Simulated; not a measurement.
**Geometry relaxation of HfH2Cl2O2**

- system: HfH2Cl2O2, SMILES Cl[Hf](Cl)(O)O
- method: r2SCAN/def2-SVP, RKS, core potentials def2-SVP

The geometry comes from this level: PBE0-D4/def2-TZVP. Figures and captions count atoms from 1; the log counts them from 0 in places.

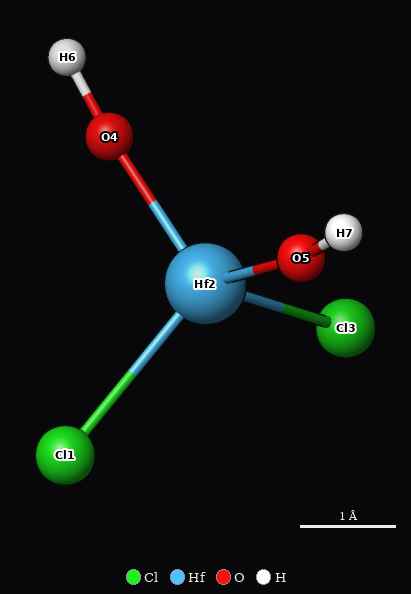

*The structure as given in the input (ball-and-stick view, seen at an oblique angle; atoms are numbered from 1 in the order of the input). Sticks mark near contacts.*

Input file
```yaml
crystal:
  periodic: [false, false, false]
  atoms:
    - {symbol: Cl, position_ang: [-1.456370, -2.174970, 0.002810]}
    - {symbol: Hf, position_ang: [0.098690, -0.403750, -0.023700]}
    - {symbol: Cl, position_ang: [2.292700, -1.246870, -0.201240]}
    - {symbol: O, position_ang: [-0.257230, 0.704790, -1.520890]}
    - {symbol: O, position_ang: [-0.055410, 0.574120, 1.593960]}
    - {symbol: H, position_ang: [-0.457210, 1.368980, -2.172410]}
    - {symbol: H, position_ang: [-0.165190, 1.177700, 2.321450]}
basis:
  gaussian:
    orbitals: def2-SVP
magnetization:
  spin_polarized: false
  initial_magnetization: 0
hamiltonian:
  xc: {name: r2SCAN}
relax: {}
```

Run as:
```bash
dft run input.yaml --threads 1 --pin off --max-ram 3480MiB --events-out events.jsonl --progress --plain --runs-dir runs
```

Output
```
The last accepted step is kept in runs//last_step.txt (removed where the run ends without a failure and the disk answers)
Functional definition: r2SCAN
  name "r2SCAN"
  parameter k0 = 0.174
  parameter k1 = 0.065
  parameter a1 = 4.9479
  exchange = r2scan_x(k0 = k0, k1 = k1, a1 = a1)
  correlation = r2scan_c
1106 factors; their error is unknown
mean field evaluation 1: about -30462.3536 eV, gradient 7.8e1 eV
mean field evaluation 2: about -30360.8969 eV, gradient 2.3e2 eV
mean field evaluation 4: about -30472.7866 eV, gradient 1.1e1 eV
mean field evaluation 8: about -30473.1446 eV, gradient 1.3e-1 eV
mean field evaluation 16: about -30473.0636 eV, gradient 2.5e-4 eV
mean field -30473.06363173 eV, -1119.8644330819 hartree, gradient 3.0e-5 eV, S^2 0.000000; 0 other end points of the search recorded, 0 dependent functions left out
the calculation of the forces begins
reference -30473.06366029 eV, -1119.8644341314 hartree; 32, 32 occupied and 74, 74 virtual orbitals, 1106 factors
relax step   1: F+E_penalty+E_count = -30473.06363173 eV  Δ(F+E_penalty+E_count) = +0.000e0 eV  max|allowed force component| = 3.016e-1 eV/Å  Δτ_max = 0.0000 Å  (28 SCF iters, accepted)
these checks for a lower state are left out or cut short: starts, cluster_reference, orbital_swaps, neighbouring_geometries, increment
1106 factors; their error is unknown
mean field -30473.07247931 eV, -1119.8647582243 hartree, gradient 6.5e-6 eV, S^2 0.000000; 0 other end points of the search recorded, 0 dependent functions left out
the calculation of the forces begins
reference -30473.07250783 eV, -1119.8647592722 hartree; 32, 32 occupied and 74, 74 virtual orbitals, 1106 factors
relax step   2: F+E_penalty+E_count = -30473.07247931 eV  Δ(F+E_penalty+E_count) = -8.848e-3 eV  max|allowed force component| = 1.281e-1 eV/Å  Δτ_max = 0.0265 Å  (31 SCF iters, accepted)
these checks for a lower state are left out or cut short: starts, cluster_reference, orbital_swaps, neighbouring_geometries, increment
1106 factors; their error is unknown
mean field evaluation 32: about -30473.0737 eV, gradient 7.1e-6 eV
mean field -30473.07365842 eV, -1119.8648015558 hartree, gradient 7.1e-6 eV, S^2 0.000000; 0 other end points of the search recorded, 0 dependent functions left out
the calculation of the forces begins
reference -30473.07368693 eV, -1119.8648026036 hartree; 32, 32 occupied and 74, 74 virtual orbitals, 1106 factors
relax step   3: F+E_penalty+E_count = -30473.07365842 eV  Δ(F+E_penalty+E_count) = -1.179e-3 eV  max|allowed force component| = 1.327e-2 eV/Å  Δτ_max = 0.0072 Å  (32 SCF iters, accepted)
these checks for a lower state are left out or cut short: starts, cluster_reference, orbital_swaps, neighbouring_geometries, increment
1106 factors; their error is unknown
mean field -30473.07369990 eV, -1119.8648030803 hartree, gradient 7.0e-6 eV, S^2 0.000000; 0 other end points of the search recorded, 0 dependent functions left out
the calculation of the forces begins
reference -30473.07372842 eV, -1119.8648041280 hartree; 32, 32 occupied and 74, 74 virtual orbitals, 1106 factors
relax step   4: F+E_penalty+E_count = -30473.07369990 eV  Δ(F+E_penalty+E_count) = -4.148e-5 eV  max|allowed force component| = 1.135e-2 eV/Å  Δτ_max = 0.0023 Å  (32 SCF iters, accepted)
these checks for a lower state are left out or cut short: starts, cluster_reference, orbital_swaps, neighbouring_geometries, increment
1106 factors; their error is unknown
mean field -30473.07387560 eV, -1119.8648095368 hartree, gradient 7.0e-6 eV, S^2 0.000000; 0 other end points of the search recorded, 0 dependent functions left out
the calculation of the forces begins
reference -30473.07390410 eV, -1119.8648105843 hartree; 32, 32 occupied and 74, 74 virtual orbitals, 1106 factors
relax step   5: F+E_penalty+E_count = -30473.07387560 eV  Δ(F+E_penalty+E_count) = -1.757e-4 eV  max|allowed force component| = 2.191e-2 eV/Å  Δτ_max = 0.0159 Å  (32 SCF iters, accepted)
these checks for a lower state are left out or cut short: starts, cluster_reference, orbital_swaps, neighbouring_geometries, increment
1106 factors; their error is unknown
mean field -30473.07391668 eV, -1119.8648110465 hartree, gradient 7.0e-6 eV, S^2 0.000000; 0 other end points of the search recorded, 0 dependent functions left out
the calculation of the forces begins
reference -30473.07394518 eV, -1119.8648120939 hartree; 32, 32 occupied and 74, 74 virtual orbitals, 1106 factors
relax step   6: F+E_penalty+E_count = -30473.07391668 eV  Δ(F+E_penalty+E_count) = -4.108e-5 eV  max|allowed force component| = 6.165e-4 eV/Å  Δτ_max = 0.0044 Å  (33 SCF iters, accepted)
1106 factors; their error is unknown
mean field evaluation 64: about -30472.7752 eV, gradient 1.2e1 eV
```

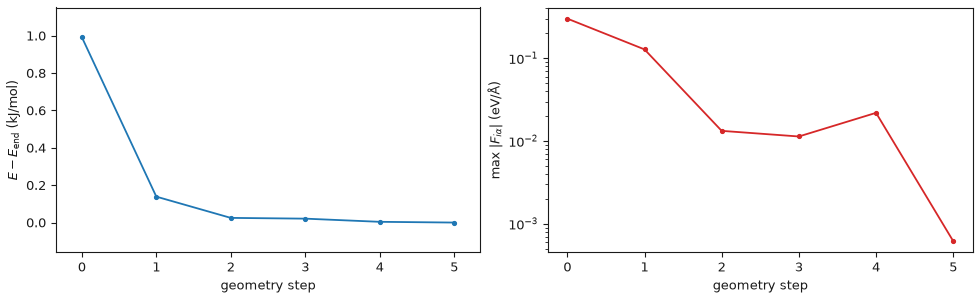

*Progress of the relaxation, step by step (the first geometry is step 0 here and step 1 in the log).*

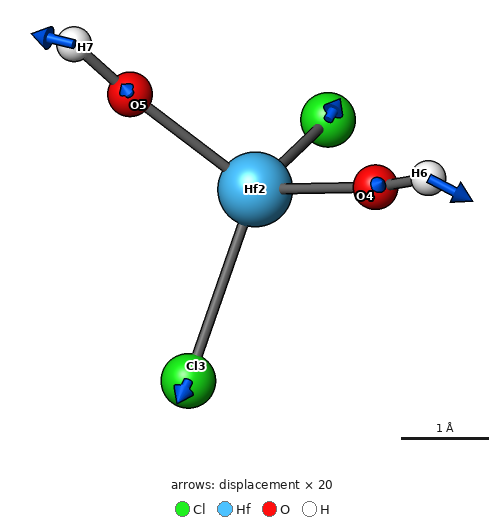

*The starting structure with the displacements as blue arrows, magnified 20 times (ball-and-stick view, seen at a tilt). The two geometries are laid on each other by the best rigid fit.*

The energy falls by 0.99 kJ/mol in 5 geometry steps. The largest force component goes from 0.3 to 0.00062 eV/Å. H6 moves most after the best rigid fit: 0.030 Å. Largest moves by element: H 0.030 Å, Cl 0.017 Å, O 0.010 Å, Hf 0.002 Å. Among the contacts that change: Cl1–Hf2 2.357 → 2.370 Å, Hf2–O4 1.897 → 1.907 Å, O4–H6 0.952 → 0.958 Å. (Atoms are counted from 1 in the order of the input.)

```
mean field -30473.07391668 eV, -1119.8648110465 hartree, gradient 7.0e-6 eV, S^2 0.000000; 1 other end points of the search recorded, 0 dependent functions left out
the calculation of the forces begins
reference -30473.07394518 eV, -1119.8648120939 hartree; 32, 32 occupied and 74, 74 virtual orbitals, 1106 factors
Total energy: -30473.07394518 eV, -1119.8648120939 hartree
Atom 0 at    -1.472678    -2.179913     0.003453 Å, force    -0.000133     0.000026    -0.000006 eV/Å
Atom 1 at     0.099214    -0.405980    -0.023688 Å, force    -0.000155     0.000617    -0.000009 eV/Å
Atom 2 at     2.309386    -1.243604    -0.202407 Å, force     0.000107     0.000083    -0.000019 eV/Å
Atom 3 at    -0.259771     0.714029    -1.524843 Å, force     0.000040    -0.000045     0.000493 eV/Å
Atom 4 at    -0.057050     0.582181     1.599826 Å, force     0.000050    -0.000284    -0.000338 eV/Å
Atom 5 at    -0.457285     1.363113    -2.201453 Å, force     0.000046    -0.000289    -0.000449 eV/Å
Atom 6 at    -0.161836     1.170173     2.349092 Å, force     0.000045    -0.000107     0.000328 eV/Å
Dipole moment:    -0.200379     0.819940     0.047936 e Å
```

Trajectory as extended XYZ (Å, eV, eV/Å), 6 frames, from step=1 to step=6
```
7
Properties=species:S:1:pos:R:3:forces:R:3 step=1 energy=-30473.06363
Cl   -1.4564   -2.1750    0.0028   -0.1599  -0.1608   0.0036
Hf    0.0987   -0.4037   -0.0237    0.0582  -0.2396  -0.0143
Cl    2.2927   -1.2469   -0.2012    0.2161  -0.0678  -0.0168
O    -0.2572    0.7048   -1.5209    0.0001  -0.0045  -0.0188
O    -0.0554    0.5741    1.5940    0.0025  -0.0055   0.0185
H    -0.4572    1.3690   -2.1724   -0.0772   0.2515  -0.2736
H    -0.1652    1.1777    2.3215   -0.0397   0.2267   0.3016
7
Properties=species:S:1:pos:R:3:forces:R:3 step=2 energy=-30473.07248
Cl   -1.4783   -2.1899    0.0036    0.0780   0.0897  -0.0013
Hf    0.1007   -0.4120   -0.0242    0.0120  -0.0483  -0.0031
Cl    2.3190   -1.2498   -0.2031   -0.1106   0.0431   0.0090
O    -0.2588    0.7098   -1.5268    0.0278  -0.0862   0.1193
O    -0.0561    0.5786    1.6005    0.0119  -0.0762  -0.1281
H    -0.4599    1.3777   -2.1821   -0.0131   0.0412  -0.0538
H    -0.1666    1.1856    2.3321   -0.0060   0.0367   0.0580
7
Properties=species:S:1:pos:R:3:forces:R:3 step=3 energy=-30473.07366
Cl   -1.4741   -2.1840    0.0035    0.0017   0.0004  -0.0001
Hf    0.1008   -0.4124   -0.0242    0.0016  -0.0068  -0.0007
Cl    2.3125   -1.2466   -0.2025   -0.0016  -0.0005   0.0001
O    -0.2582    0.7078   -1.5254   -0.0007   0.0056   0.0133
O    -0.0558    0.5767    1.5989   -0.0021   0.0061  -0.0118
H    -0.4593    1.3753   -2.1827   -0.0001  -0.0022  -0.0116
H    -0.1659    1.1832    2.3324    0.0012  -0.0027   0.0109
7
Properties=species:S:1:pos:R:3:forces:R:3 step=4 energy=-30473.07370
Cl   -1.4734   -2.1837    0.0035   -0.0005  -0.0012   0.0000
Hf    0.1006   -0.4115   -0.0241    0.0014  -0.0059  -0.0006
Cl    2.3118   -1.2466   -0.2025    0.0010  -0.0008  -0.0001
O    -0.2584    0.7083   -1.5256   -0.0025   0.0113   0.0069
O    -0.0559    0.5771    1.5992   -0.0030   0.0112  -0.0049
H    -0.4592    1.3743   -2.1848    0.0016  -0.0074  -0.0054
H    -0.1656    1.1820    2.3343    0.0020  -0.0073   0.0041
7
Properties=species:S:1:pos:R:3:forces:R:3 step=5 energy=-30473.07388
Cl   -1.4716   -2.1808    0.0034   -0.0064  -0.0058   0.0002
Hf    0.0994   -0.4068   -0.0238   -0.0015   0.0059   0.0003
Cl    2.3088   -1.2449   -0.2023    0.0083  -0.0021  -0.0006
O    -0.2594    0.7123   -1.5259   -0.0062   0.0219  -0.0143
O    -0.0567    0.5807    1.6003   -0.0039   0.0194   0.0164
H    -0.4579    1.3662   -2.1984    0.0061  -0.0210   0.0174
H    -0.1627    1.1731    2.3466    0.0035  -0.0184  -0.0192
7
Properties=species:S:1:pos:R:3:forces:R:3 step=6 energy=-30473.07392
Cl   -1.4727   -2.1799    0.0035   -0.0001   0.0000   0.0000
Hf    0.0992   -0.4060   -0.0237   -0.0002   0.0006   0.0000
Cl    2.3094   -1.2436   -0.2024    0.0001   0.0001   0.0000
O    -0.2598    0.7140   -1.5248    0.0000   0.0000   0.0005
O    -0.0570    0.5822    1.5998    0.0001  -0.0003  -0.0003
H    -0.4573    1.3631   -2.2015    0.0000  -0.0003  -0.0004
H    -0.1618    1.1702    2.3491    0.0000  -0.0001   0.0003
```

Results in brief

| quantity | value |
| --- | --- |
| outcome | converged |
| total energy | −1119.864812 hartree |
| basis functions | 106 |
| largest force | 0.001 eV/Å |
| SCF solution under orbital rotations | stable |
| dipole moment | 4.06 D |
| hardware | 1 thread of Intel Xeon @ 2.50GHz (Skylake/Cascade Lake), 64 GiB of memory available, shared host |
| wall time | 59 s |
| peak memory | 0.26 GiB |
